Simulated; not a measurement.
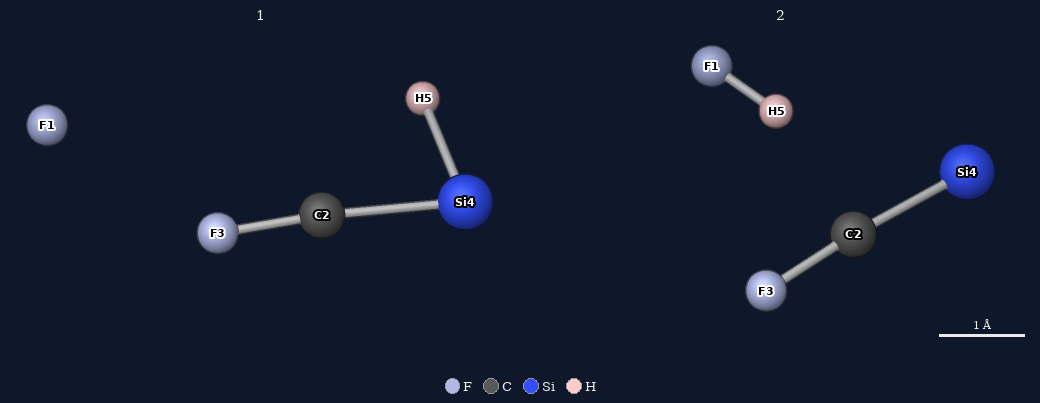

Two geometries of CHF₂Si (charge −1), drawn at one scale. One is the start of a relaxation, the other its converged end. The picture is a ball-and-stick view, seen at a tilt.

These are results of RKS PBE0-D4/def2-TZVPD, not measurements. Settings: force threshold 0.005 eV/Å; at most 200 steps.

**Which of the two is the end point?**

Structure 2 is the relaxed one. H5 moves most after the best rigid fit: 1.99 Å. By element the largest moves are H 1.99 Å, F 1.94 Å, Si 0.47 Å, C 0.30 Å. Near-neighbour distances that change, for instance: F1–H5 4.479 → 0.976 Å, Si4–H5 1.553 → 2.392 Å, C2–Si4 1.718 → 1.642 Å, C2–F3 1.265 → 1.328 Å. New bonds form, among them: F1–H5 (4.48 → 0.98 Å). Bonds break, among them: Si4–H5 (1.55 → 2.39 Å). The energy falls by 257.8 kJ/mol in 23 accepted moves (24 points after the start). The largest force component goes from 1.4 to 0.00096 eV/Å. The line search rejected the trial step at point 15 of the run, counted from 0. Cost: 93 s on 2 threads of Arm Neoverse V1, with other jobs on the host.

Limits of the set-up: the start holds two separate molecules, 2.5 Å apart at their closest, whose relative position is a soft coordinate.
